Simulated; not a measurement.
# Infrared and Raman spectrum of SnCl₂ from first principles

SnCl₂ in the trigonal space group P3̄m1, a = 4.204 Å and c = 6.187 Å. Zone-centre modes computed with PBEsol by linear response (a plane-wave cutoff of 420 eV and 9 × 9 × 4 k-points), at the computed lattice constants. Each line is drawn with a width of 6 cm⁻¹, chosen for the plot; the lines are those of transverse modes, and the longitudinal ones of polar modes lie higher.

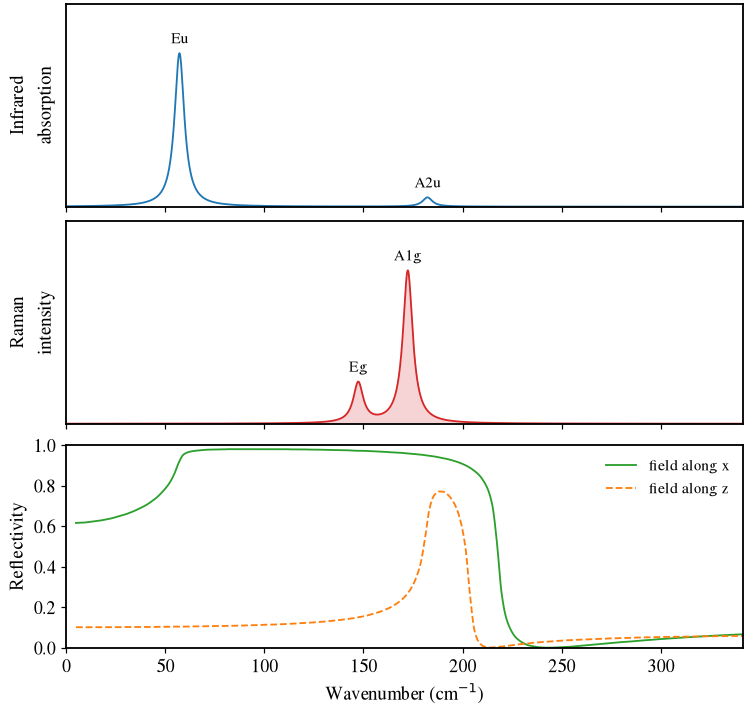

The primitive cell has three atoms, so there are 6 optical modes at the zone centre; they fall on four frequencies. The strongest infrared line is the Eu one at 57.2 cm⁻¹. The strongest Raman line is the A1g one at 172.4 cm⁻¹. No mode appears in both spectra, as must be in a crystal with inversion symmetry. With the field along x more than 80 % of the light is reflected from about 50 to 210 cm⁻¹: the reststrahlen band. The reflectivity treats each mode as an oscillator whose damping is assumed to be 2 % of its frequency. Away from the zone centre this structure has imaginary frequencies with PBEsol, so it isn't stable at this level.

| frequency (cm⁻¹) | modes | symmetry | infrared (strongest = 100) | Raman (strongest = 100) |
| --- | --- | --- | --- | --- |
| 57.2 | 2 | Eu | 100 | 0 |
| 147.4 | 2 | Eg | 0 | 26 |
| 172.4 | 1 | A1g | 0 | 100 |
| 182.3 | 1 | A2u | 6.0 | 0 |

This is a hypothetical crystal: its structure was drawn up for calculations, not measured. Its layers are held together partly by dispersion forces, which PBEsol leaves out, so spacings and soft modes between them are uncertain.

Cost of the run (DFPT phonons and Raman tensors, PBEsol, SnCl2, 3 atoms, k-mesh 9×9×4, cutoff 420 eV): 4.9 min of wall time on 4 threads of Arm Neoverse V2, shared host.
